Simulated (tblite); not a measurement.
CH$_{6}$O$_{3}$Si: geometry relaxation

CH$_{6}$O$_{3}$Si, SMILES C[Si](O)(O)O, computed with GFN2-xTB geometry optimisation, gas phase (tblite 0.8.0).

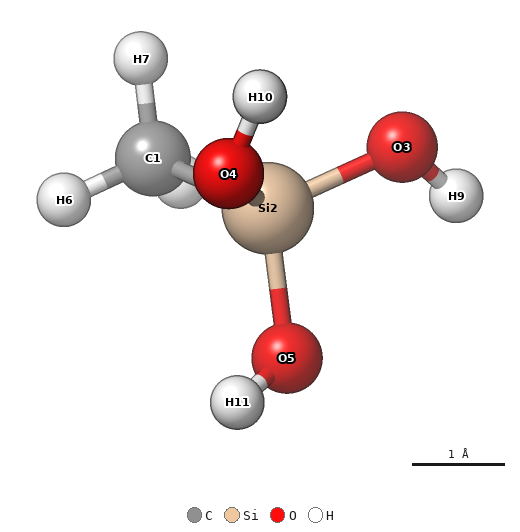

Figure 1. The structure as given in the input (ball-and-stick view, seen at a tilt; atoms are numbered from 1 in the order of the input).

**The input**
```
{"job": {"xc": "GFN2-xTB", "basis": "xTB", "kind": "relax"}, "charge": 0, "multiplicity": 1}
C     -1.269500    -0.717200     0.033800
Si     0.331800     0.192800    -0.021100
O      0.375700     1.351600    -1.176900
O      0.669600     0.951800     1.410400
O      1.606400    -0.822900    -0.312100
H     -1.283100    -1.483500     0.811100
H     -2.105900    -0.026600     0.237000
H     -1.475400    -1.202500    -0.916600
H      0.739700     1.052100    -2.025300
H      0.374900     1.868100     1.457000
H      2.041100    -1.161000     0.476700
```

The first line tells a small driver script what to run in tblite; the rest is the geometry in Å.

Launched with:
```bash
OMP_NUM_THREADS=1 python <driver script> task.json out
```

**Log**
```
step      E/eV     max force
  0    -524.10900    1.969
  1    -524.17405    0.354
  2    -524.17829    0.170
  3    -524.18108    0.143
  4    -524.18453    0.152
  5    -524.18767    0.188
  6    -524.18975    0.150
  7    -524.19074    0.075
  8    -524.19140    0.072
  9    -524.19191    0.065
 10    -524.19225    0.067
 11    -524.19252    0.044
 12    -524.19286    0.053
 13    -524.19341    0.097
 14    -524.19434    0.137
 15    -524.19581    0.165
 16    -524.19767    0.152
 17    -524.19947    0.122
 18    -524.20065    0.072
 19    -524.20100    0.050
 20    -524.20109    0.038
 21    -524.20109    0.038
 22    -524.20115    0.025
 23    -524.20121    0.020
 24    -524.20126    0.016
 25    -524.20128    0.015
 26    -524.20130    0.014
 27    -524.20132    0.014
 28    -524.20134    0.014
 29    -524.20136    0.016
 30    -524.20139    0.013
 31    -524.20142    0.015
 32    -524.20144    0.013
 33    -524.20146    0.014
 34    -524.20148    0.015
 35    -524.20152    0.021
 36    -524.20158    0.027
 37    -524.20164    0.024
 38    -524.20168    0.019
 39    -524.20172    0.018
 40    -524.20178    0.025
 41    -524.20187    0.034
 42    -524.20200    0.038
 43    -524.20214    0.034
 44    -524.20231    0.038
 45    -524.20255    0.054
 46    -524.20285    0.057
 47    -524.20308    0.034
 48    -524.20315    0.023
 49    -524.20309    0.044
 50    -524.20319    0.008
 51    -524.20319    0.007
 52    -524.20320    0.009
 53    -524.20322    0.013
 54    -524.20324    0.013
 55    -524.20325    0.012
 56    -524.20328    0.018
 57    -524.20330    0.020
 58    -524.20333    0.014
 59    -524.20334    0.006
 60    -524.20334    0.005
 61    -524.20335    0.004
```

**Trajectory as extended XYZ (Å, eV, eV/Å), 12 frames, from step=0 to step=61**
```
11
Properties=species:S:1:pos:R:3:forces:R:3 step=0 energy=-524.10900
C    -1.2695   -0.7172    0.0338   -1.3480  -0.2900   0.1670
Si    0.3318    0.1928   -0.0211    1.8200   0.6510   0.3770
O     0.3757    1.3516   -1.1769    0.2540  -0.4950  -0.6600
O     0.6696    0.9518    1.4104   -0.3840   0.2510  -0.4960
O     1.6064   -0.8229   -0.3121   -0.2960   0.1730   0.5120
H    -1.2831   -1.4835    0.8111   -0.0250   0.1440  -0.1600
H    -2.1059   -0.0266    0.2370    0.3360  -0.3840  -0.0950
H    -1.4754   -1.2025   -0.9166   -0.0580  -0.0350   0.0730
H     0.7397    1.0521   -2.0253   -0.3240   0.3610   0.5880
H     0.3749    1.8681    1.4570    0.1670  -0.4530   0.0890
H     2.0411   -1.1610    0.4767   -0.1420   0.0780  -0.3960
11
Properties=species:S:1:pos:R:3:forces:R:3 step=5 energy=-524.18767
C    -1.2790   -0.7141    0.0327   -0.1690  -0.0800   0.0160
Si    0.3746    0.2098   -0.0111   -0.1180  -0.0520  -0.0230
O     0.3830    1.3308   -1.1912    0.0260   0.0730  -0.0620
O     0.6606    0.9647    1.4021    0.0370   0.0490   0.0590
O     1.6035   -0.8188   -0.2920    0.0990  -0.0380  -0.0070
H    -1.2940   -1.4790    0.8046    0.0380   0.0330  -0.0080
H    -2.1107   -0.0439    0.2348    0.0530   0.0040  -0.0230
H    -1.4897   -1.2104   -0.9112    0.0410   0.0320   0.0230
H     0.7298    1.0728   -2.0390   -0.0270   0.0200  -0.0690
H     0.3758    1.8692    1.4783   -0.0310   0.0500   0.0710
H     2.0515   -1.1784    0.4660    0.0490  -0.0910   0.0230
11
Properties=species:S:1:pos:R:3:forces:R:3 step=11 energy=-524.19252
C    -1.2857   -0.7169    0.0334    0.0390   0.0200  -0.0040
Si    0.3737    0.2090   -0.0129    0.0030   0.0040   0.0000
O     0.3911    1.3294   -1.1980    0.0060   0.0040  -0.0010
O     0.6617    0.9752    1.3976    0.0110   0.0010   0.0120
O     1.6132   -0.8162   -0.2812    0.0090   0.0010  -0.0100
H    -1.2923   -1.4783    0.8085   -0.0080   0.0330  -0.0240
H    -2.1132   -0.0410    0.2312    0.0320  -0.0230  -0.0090
H    -1.4888   -1.2120   -0.9121    0.0090   0.0070   0.0340
H     0.7176    1.0823   -2.0577   -0.0330  -0.0160   0.0010
H     0.3675    1.8749    1.5006   -0.0330  -0.0160   0.0000
H     2.0605   -1.2038    0.4647   -0.0350  -0.0150   0.0030
11
Properties=species:S:1:pos:R:3:forces:R:3 step=16 energy=-524.19767
C    -1.2590   -0.7040    0.0339   -0.0690  -0.0330  -0.0170
Si    0.3927    0.2187   -0.0187    0.1080   0.0510   0.0520
O     0.4150    1.3381   -1.1999    0.0040   0.0030  -0.0980
O     0.6764    0.9896    1.3846    0.0260   0.0540   0.1400
O     1.6374   -0.7995   -0.2723    0.0550  -0.0690  -0.0160
H    -1.2816   -1.4546    0.8151    0.0340  -0.0340   0.0660
H    -2.0863   -0.0287    0.2151   -0.0580   0.0750   0.0160
H    -1.4608   -1.2101   -0.9017   -0.0070  -0.0600  -0.0980
H     0.6473    1.0677   -2.0834   -0.0230   0.0120   0.0220
H     0.3053    1.8535    1.5364   -0.0160  -0.0340  -0.0330
H     2.0192   -1.2678    0.4649   -0.0550   0.0360  -0.0340
11
Properties=species:S:1:pos:R:3:forces:R:3 step=22 energy=-524.20115
C    -1.2489   -0.6987    0.0321   -0.0010   0.0060  -0.0020
Si    0.4102    0.2277   -0.0161   -0.0200  -0.0090   0.0120
O     0.4257    1.3419   -1.2043    0.0080  -0.0220   0.0010
O     0.6880    0.9977    1.3919    0.0050   0.0100   0.0050
O     1.6512   -0.7957   -0.2733   -0.0070   0.0000   0.0110
H    -1.2723   -1.4433    0.8223    0.0160   0.0150  -0.0030
H    -2.0759   -0.0173    0.2077   -0.0020  -0.0030  -0.0130
H    -1.4464   -1.2138   -0.9031    0.0050   0.0010   0.0070
H     0.6111    1.0585   -2.0943   -0.0040   0.0080   0.0040
H     0.2714    1.8397    1.5475    0.0010  -0.0110  -0.0040
H     1.9913   -1.2941    0.4635   -0.0010   0.0050  -0.0180
11
Properties=species:S:1:pos:R:3:forces:R:3 step=27 energy=-524.20132
C    -1.2497   -0.6978    0.0318    0.0030   0.0020   0.0010
Si    0.4088    0.2273   -0.0140   -0.0010   0.0010  -0.0040
O     0.4266    1.3395   -1.2032   -0.0010   0.0140   0.0020
O     0.6894    0.9983    1.3929    0.0030  -0.0030   0.0000
O     1.6491   -0.7956   -0.2729   -0.0010  -0.0040  -0.0090
H    -1.2694   -1.4409    0.8232   -0.0070   0.0070   0.0010
H    -2.0780   -0.0174    0.2048   -0.0020  -0.0070  -0.0050
H    -1.4450   -1.2146   -0.9029    0.0050  -0.0030   0.0060
H     0.6104    1.0594   -2.0943   -0.0010  -0.0050  -0.0010
H     0.2708    1.8391    1.5472   -0.0040   0.0060   0.0040
H     1.9923   -1.2946    0.4614    0.0060  -0.0080   0.0040
11
Properties=species:S:1:pos:R:3:forces:R:3 step=33 energy=-524.20146
C    -1.2494   -0.6958    0.0318   -0.0050  -0.0070   0.0010
Si    0.4092    0.2287   -0.0135    0.0000   0.0000   0.0010
O     0.4280    1.3423   -1.2017    0.0040  -0.0020   0.0000
O     0.6910    0.9992    1.3934    0.0020  -0.0010   0.0010
O     1.6458   -0.7987   -0.2746    0.0010   0.0050  -0.0050
H    -1.2698   -1.4345    0.8269   -0.0040  -0.0050   0.0100
H    -2.0823   -0.0198    0.1978    0.0050   0.0130  -0.0040
H    -1.4395   -1.2187   -0.9002    0.0050  -0.0100  -0.0050
H     0.6084    1.0589   -2.0925   -0.0020   0.0040  -0.0030
H     0.2693    1.8384    1.5490    0.0010  -0.0010   0.0030
H     1.9948   -1.2974    0.4575   -0.0070   0.0040  -0.0010
11
Properties=species:S:1:pos:R:3:forces:R:3 step=38 energy=-524.20168
C    -1.2492   -0.6967    0.0326    0.0060   0.0050   0.0000
Si    0.4083    0.2300   -0.0125    0.0060   0.0000   0.0010
O     0.4329    1.3459   -1.1984   -0.0150  -0.0010  -0.0040
O     0.6942    0.9997    1.3937    0.0020  -0.0080   0.0120
O     1.6408   -0.8000   -0.2803    0.0140   0.0040   0.0000
H    -1.2766   -1.4243    0.8382   -0.0010   0.0070  -0.0050
H    -2.0833   -0.0177    0.1816    0.0010  -0.0050  -0.0150
H    -1.4263   -1.2326   -0.8951   -0.0120  -0.0020   0.0140
H     0.6031    1.0610   -2.0907   -0.0010   0.0060  -0.0070
H     0.2685    1.8359    1.5550    0.0030  -0.0020  -0.0020
H     1.9931   -1.2986    0.4499   -0.0020  -0.0040   0.0060
11
Properties=species:S:1:pos:R:3:forces:R:3 step=44 energy=-524.20231
C    -1.2447   -0.6950    0.0335   -0.0330  -0.0160  -0.0110
Si    0.4124    0.2335   -0.0104   -0.0280  -0.0200  -0.0160
O     0.4309    1.3533   -1.1924   -0.0150   0.0190   0.0050
O     0.7030    0.9924    1.4011   -0.0020  -0.0100  -0.0200
O     1.6407   -0.7970   -0.2928    0.0200   0.0090   0.0110
H    -1.2976   -1.3859    0.8699    0.0090   0.0320   0.0110
H    -2.0853   -0.0132    0.1206    0.0080   0.0050   0.0150
H    -1.3983   -1.2773   -0.8699    0.0180   0.0010  -0.0150
H     0.5864    1.0743   -2.0893    0.0020  -0.0020   0.0060
H     0.2719    1.8241    1.5709    0.0060   0.0000   0.0030
H     1.9861   -1.3065    0.4329    0.0160  -0.0190   0.0110
11
Properties=species:S:1:pos:R:3:forces:R:3 step=49 energy=-524.20309
C    -1.2446   -0.6951    0.0308    0.0370   0.0230  -0.0020
Si    0.4128    0.2321   -0.0136    0.0180   0.0100   0.0040
O     0.4195    1.3635   -1.1854    0.0050  -0.0180   0.0080
O     0.7095    0.9795    1.4027   -0.0080   0.0010  -0.0040
O     1.6495   -0.7889   -0.2991   -0.0130   0.0000   0.0030
H    -1.3193   -1.3338    0.9041   -0.0060  -0.0250   0.0300
H    -2.0844   -0.0092    0.0580   -0.0270   0.0220   0.0000
H    -1.3686   -1.3247   -0.8436   -0.0100  -0.0270  -0.0270
H     0.5690    1.0904   -2.0852    0.0030   0.0070   0.0040
H     0.2798    1.8088    1.5874    0.0020  -0.0050  -0.0070
H     1.9821   -1.3198    0.4181   -0.0010   0.0120  -0.0110
11
Properties=species:S:1:pos:R:3:forces:R:3 step=55 energy=-524.20325
C    -1.2440   -0.6953    0.0303   -0.0050  -0.0010   0.0090
Si    0.4138    0.2319   -0.0125   -0.0050  -0.0030  -0.0050
O     0.4206    1.3652   -1.1817    0.0010   0.0050   0.0020
O     0.7103    0.9770    1.4048   -0.0050  -0.0030  -0.0060
O     1.6480   -0.7896   -0.3038    0.0000  -0.0010   0.0010
H    -1.3271   -1.3213    0.9132    0.0040  -0.0090   0.0030
H    -2.0849   -0.0087    0.0428    0.0000   0.0040  -0.0110
H    -1.3627   -1.3392   -0.8361   -0.0010   0.0070   0.0070
H     0.5668    1.0964   -2.0833    0.0040   0.0000   0.0030
H     0.2805    1.8064    1.5886    0.0020  -0.0010  -0.0030
H     1.9840   -1.3201    0.4117    0.0050   0.0010  -0.0010
11
Properties=species:S:1:pos:R:3:forces:R:3 step=61 energy=-524.20335
C    -1.2455   -0.6961    0.0315    0.0000  -0.0010  -0.0010
Si    0.4130    0.2296   -0.0131   -0.0010   0.0000   0.0000
O     0.4209    1.3676   -1.1779   -0.0030  -0.0020  -0.0010
O     0.7081    0.9730    1.4055   -0.0010  -0.0010   0.0000
O     1.6476   -0.7908   -0.3073   -0.0020   0.0000   0.0010
H    -1.3328   -1.3139    0.9201   -0.0010   0.0030   0.0000
H    -2.0851   -0.0078    0.0313   -0.0010   0.0000   0.0030
H    -1.3617   -1.3483   -0.8287    0.0030   0.0000  -0.0020
H     0.5689    1.1026   -2.0802    0.0030  -0.0010   0.0010
H     0.2822    1.8053    1.5854    0.0030  -0.0010   0.0000
H     1.9899   -1.3185    0.4074    0.0000   0.0040  -0.0010
```

**Results in brief**

| quantity | value |
| --- | --- |
| outcome | converged |
| total energy | −524.2033 eV |
| hardware | 1 CPU thread, shared host |
| wall time | 0.58 s |
| peak memory | 0.18 GiB |

Hardware: one thread of Intel Xeon Platinum 8175M. The machine was shared with other jobs.
